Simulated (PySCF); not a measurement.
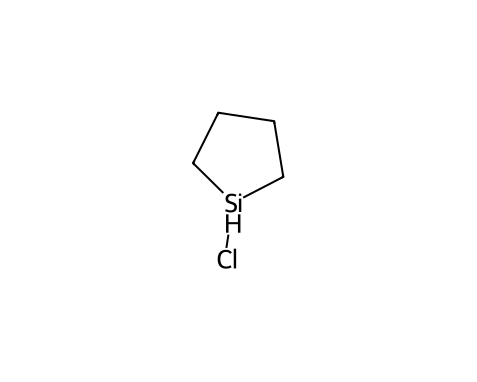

Structural formula above. The geometry was computed by an optimisation with PBE0-D3(BJ)/def2-SVP. No frequency run is at hand to confirm it as a minimum.

Describe the 3D structure.

It has 15 atoms: 4 carbon, 9 hydrogen, 1 chlorine and 1 silicon (C₄H₉ClSi). As SMILES it reads `Cl[SiH]1CCCC1`. Independent rings (smallest set): 1 of 5 members. Among its groups: Si–H bond. Coordination: 1 Si tetrahedral; 4 C tetrahedral.

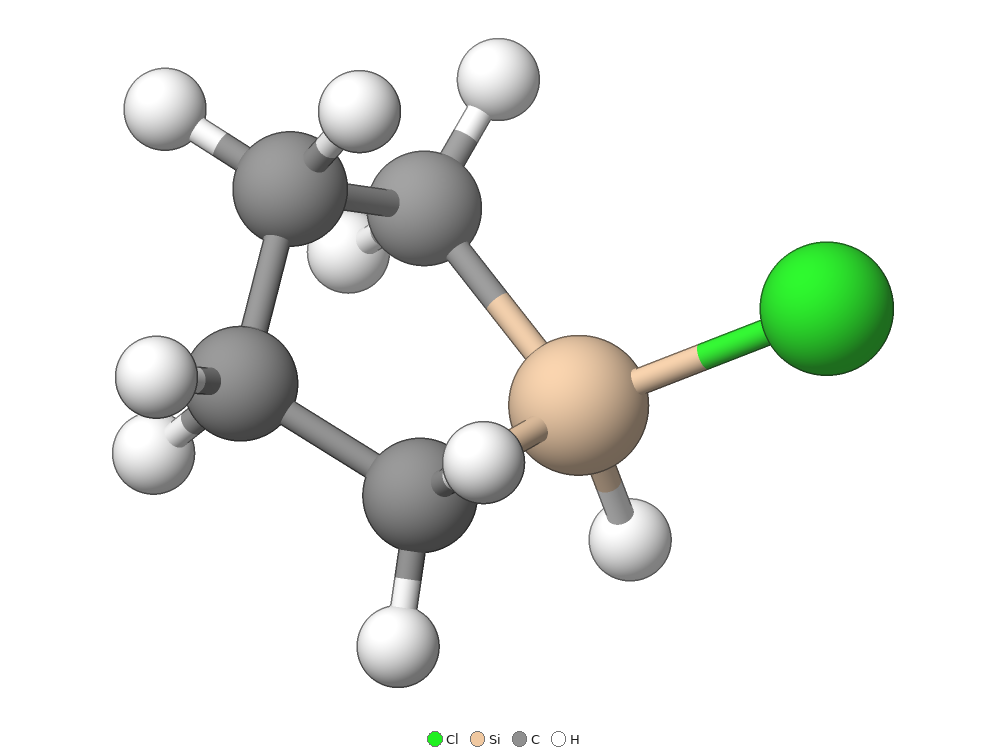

Time and hardware: the PBE0-D3(BJ)/def2-SVP geometry optimisation behind this (15 atoms in its input) needed 86 s of wall time on one thread (processor not recorded).
